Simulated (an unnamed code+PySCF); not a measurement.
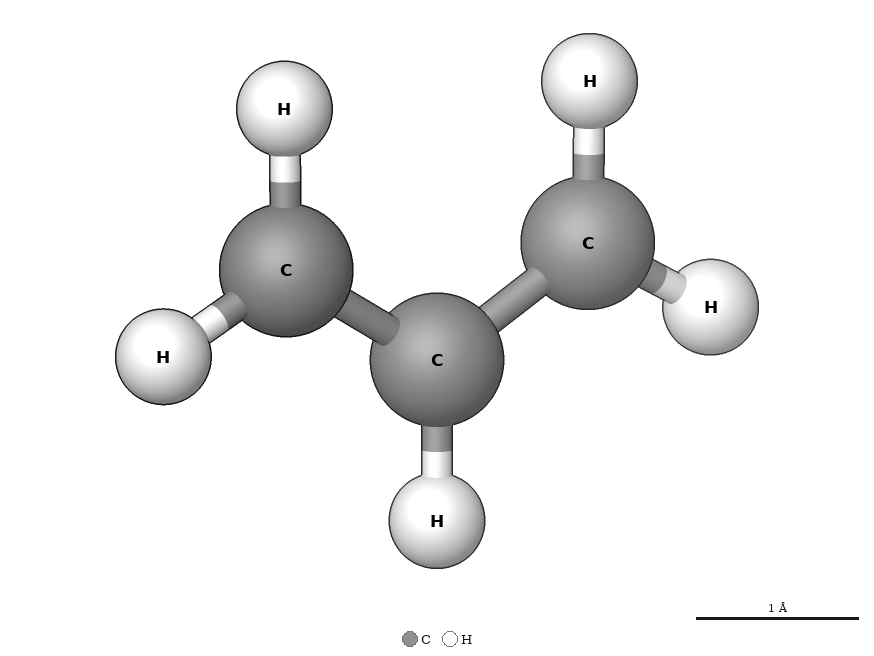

Charge +1, singlet. Geometry: a fixed input geometry, not necessarily a minimum. Basis: def2-SVP. Computed at fixed atoms with the unnamed code. R, U and RO name restricted, unrestricted and restricted open-shell orbitals; core potentials come with def2 and Stuttgart sets past Kr, some runs use density fitting (about 1 meV), and each entry rests on the lowest determinant that the runs found.

```xyz
8
charge 1, multiplicity 1
C     0.0000    0.0000   -0.4533
C     0.0000    1.0946    0.1942
C     0.0000   -1.0946    0.1942
H     0.0000    0.0000   -1.4604
H     0.0000    1.9866   -0.2788
H     0.0000    1.1074    1.2039
H     0.0000   -1.9866   -0.2788
H     0.0000   -1.1074    1.2039
```

Give total energies (hartree) and correlation energies for R-CCSD(T) (3 frozen); R-MP2 (3 frozen); RHF; U-MP2 (3 frozen); UHF.

```json
{"method": "UHF", "energy (Eh)": "-116.0544", "correlation (mEh)": "–"}
{"method": "RHF", "energy (Eh)": "-116.0544", "correlation (mEh)": "–"}
{"method": "R-MP2 (3 frozen)", "energy (Eh)": "-116.4166", "correlation (mEh)": "-362.1"}
{"method": "U-MP2 (3 frozen)", "energy (Eh)": "-116.4166", "correlation (mEh)": "-362.1"}
{"method": "R-CCSD(T) (3 frozen)", "energy (Eh)": "-116.4666", "correlation (mEh)": "-412.2"}
```
